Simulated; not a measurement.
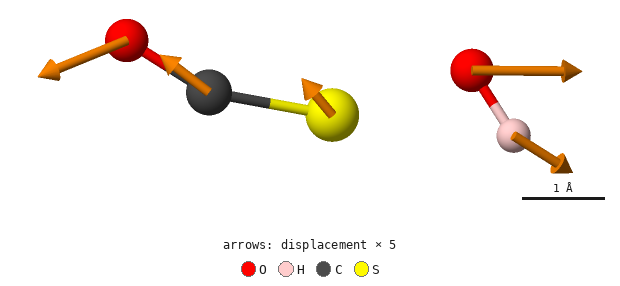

This is a relaxation of CHO₂S (charge −1) (coarse preliminary run). The starting structure is drawn; orange arrows show the displacements, magnified 5 times. The two geometries are superimposed by the best rigid fit.

A ball-and-stick model, seen at a tilt.

Level of theory: RKS PBE-D4/def2-SVPD. Settings: force threshold 0.03 eV/Å; at most 250 steps.

**Atoms of which element are displaced furthest, and by how much?**

Oxygen: up to 0.28 Å, against 0.19 Å for hydrogen.

**Describe the change and its energy.**

An O atom moves most after the best rigid fit: 0.28 Å. Largest moves by element: O 0.28 Å, H 0.19 Å, C 0.15 Å, S 0.12 Å. Among the contacts that change: O–S 2.004 → 2.322 Å, C–S 1.584 → 1.621 Å, H–O 0.958 → 0.977 Å, C–O 1.192 → 1.199 Å. Bond angles that change, for instance: O–C–S 154.6° → 165.6°. Over 10 accepted moves (11 points after the start) the energy falls by 6.76 kcal/mol. Largest force component: 1.6 eV/Å at the start, 0.019 eV/Å at the end. The line search rejected the trial step at point 4 of the run, counted from 0. The run took 13 s on 2 threads of Intel Xeon Platinum 8375C @ 2.90GHz, on a shared host.
